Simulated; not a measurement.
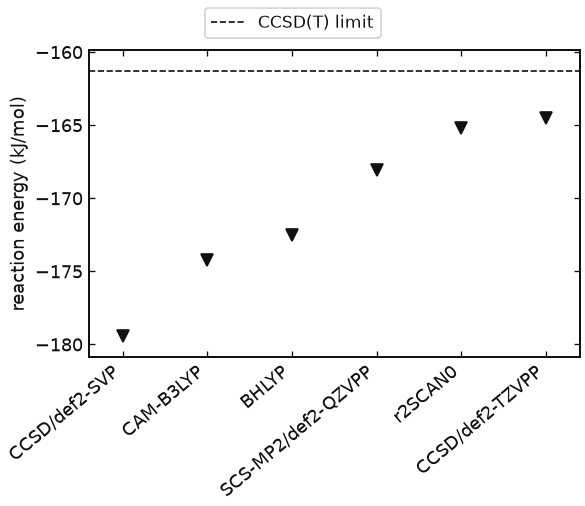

Electronic reaction energy of BSi₂H₆Cl ([SiH3][SiH2]BCl) + CH₅N (CN) → CH₅BClN (CNBCl) + Si₂H₆ ([SiH3][SiH3]) (SMILES in brackets) at several levels (functionals in def2-TZVPP unless a basis is named), isolated molecules at PBE0-D4 triple-zeta geometries, minima by their frequencies, no zero-point or thermal terms. The line is frozen-core CCSD(T) at the basis limit (MP2 extrapolated from triple and quadruple zeta, plus CCSD(T) less MP2 in a smaller set). The distance of CCSD/def2-SVP, SCS-MP2/def2-QZVPP and CCSD/def2-TZVPP to the limit includes basis error.

What range do the values span, the line included?

From −179.4 kJ/mol (CCSD/def2-SVP) to −161.3 kJ/mol (CCSD(T) limit).

Give the values.

```csv
level,kJ/mol,less CCSD(T) limit
CCSD/def2-SVP,−179.4,−18.1
CAM-B3LYP,−174.3,−12.9
BHLYP,−172.5,−11.2
SCS-MP2/def2-QZVPP,−168.0,−6.7
r2SCAN0,−165.2,−3.9
CCSD/def2-TZVPP,−164.5,−3.2
CCSD(T) limit,−161.3,0.0
```

Caveats: one conformer of each flexible molecule.
